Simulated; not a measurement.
Consider OsO2 (1T sheet).

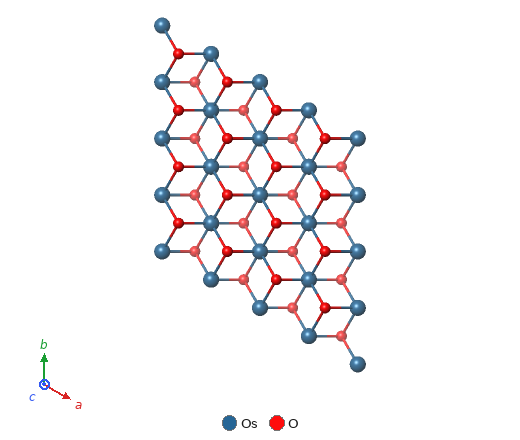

The structure (osmium blue, oxygen red). 4×4×1 cells are drawn. Some periodic images of atoms are drawn too.

The cell holds 3 atoms: 1 Os and 2 O. Cell: a = 2.736 Å, b = 2.736 Å, c = 28.793 Å, α = 90.0°, β = 90.0°, γ = 120.0°. Vacuum lies along c.

```xyz
3
Lattice="1.9346 -1.9346 0.0000 -1.9346 0.0000 -1.9346 16.6236 16.6236 -16.6236" Properties=species:S:1:pos:R:3
Os    5.3395    5.3395   -5.3395
O     5.4410    5.4410   -7.3756
O     5.2380    3.3033   -5.2380
```

The structure was relaxed with PBEsol. The structure was generated from a model, not taken from a measurement. The runs that relaxed it are not among those shown. The program's search for lower electronic states was switched off, so nothing shows that the state found is the lowest. Spin-orbit coupling is left out unless a run names it. PAW set soft_2, made with PBE.

A constrained-RPA run (non-magnetic PBEsol; Os t2g + anion p, bands v8 to c1, 6×6×1 mesh, medium accuracy) builds 9 functions on bands 11 eV wide, with 16.0 electrons in the window. The bare on-site interaction is 15.0 eV and the bare J 0.65 eV.

Question: What U and J survive the screening?

On the Os t2g shell, U = 5.37 eV (36 % of the bare value), U′ = 4.40 eV, J = 0.47 eV.

The parent state is non-magnetic and the interaction static (zero frequency); U depends on the window and the orbitals, so it belongs to this model alone. Spin-orbit coupling, which is strong for atoms this heavy, is left out. A window that holds the anion p bands defines a model with explicit ligands; its U belongs to that model and is not the U of DFT+U.

The run (SCF and constrained RPA, PBEsol, OsO2, 3 atoms, k-mesh 12×12×1, cutoff 420 eV, screening k-mesh 6×6×1) took 2.6 min on 4 threads of Arm Neoverse V1, shared host.

[Paths, hosts, dates, memory and timing lines, banners, echoed tables and standing remarks are left out of the program output.]

[Logs are printed without paths, hosts, clocks, repeated set-up lines and the standing remarks that a program may print on its own settings, such as how far it seeks lower states.]

[Runs of the session that timed out or met a known fault of the program may be left out.]

[Hosts, paths, dates, database ids (printed as entryN), source tags and the programs' standing remarks are cut or masked in the printed files.]
